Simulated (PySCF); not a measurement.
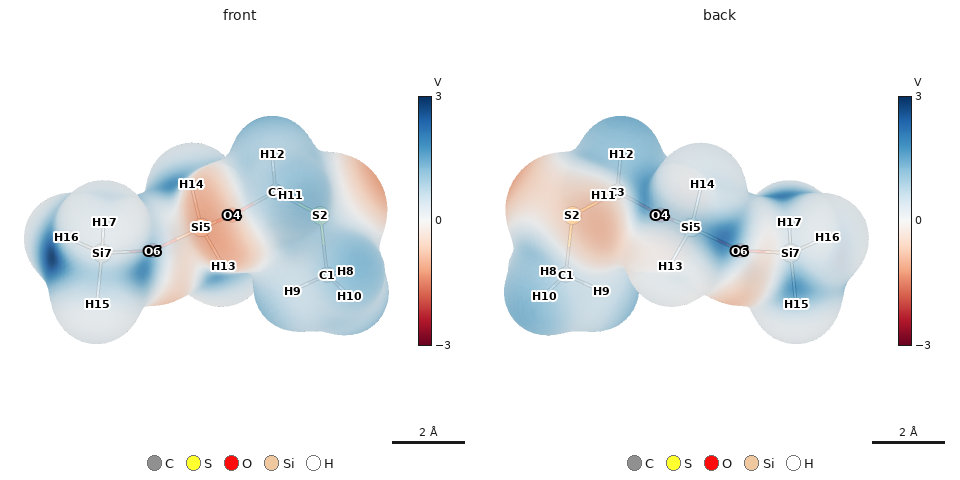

The picture shows: C2H10O2SSi2. The molecular electrostatic potential painted on the density surface at 0.004 e/bohr³, seen from the front and from behind; red is negative and blue positive.

Geometry: GFN2-xTB.

Method: PySCF 2.14.0, CAM-B3LYP/def2-SVPD, SCF density, gas phase.

```xyz
17

C    -2.8860    0.6245   -0.5086
S    -2.5243   -1.1443   -0.3239
C    -1.3094   -1.0288    1.0262
O    -0.1596   -0.3736    0.6740
Si    0.7644   -0.6482   -0.6377
O     2.0183    0.3317   -0.4210
Si    3.3662    0.9206    0.2570
H    -3.4303    0.9746    0.3643
H    -1.9488    1.1612   -0.6236
H    -3.4947    0.7349   -1.3992
H    -1.7796   -0.4941    1.8566
H    -1.1128   -2.0665    1.3143
H     0.1353   -0.1786   -1.8650
H     1.1969   -2.0413   -0.6752
H     3.3773    2.3276   -0.1345
H     4.4734    0.1612   -0.3222
H     3.3067    0.7511    1.7077
```

**Which sites attract a positive test charge, and which a negative one?**

A positive charge is drawn to the negative regions and a negative charge to the positive ones. The most negative region (about −1.2 V, or −28 kcal/mol for a unit charge) lies over O4, the most positive (about +2.6 V, or +60 kcal/mol for a unit charge) over Si7. O4 is a likely acceptor of a hydrogen bond.

**What dipole moment does the calculation give?**

Its dipole moment is 0.85 D.

Time and hardware: the TDDFT CAM-B3LYP/def2-SVPD run behind this (17 atoms in its input) took 2.9 min on one thread of Intel Xeon at 2.5 GHz, with a peak memory of 1.2 GiB. The host was shared, so the time is rough.
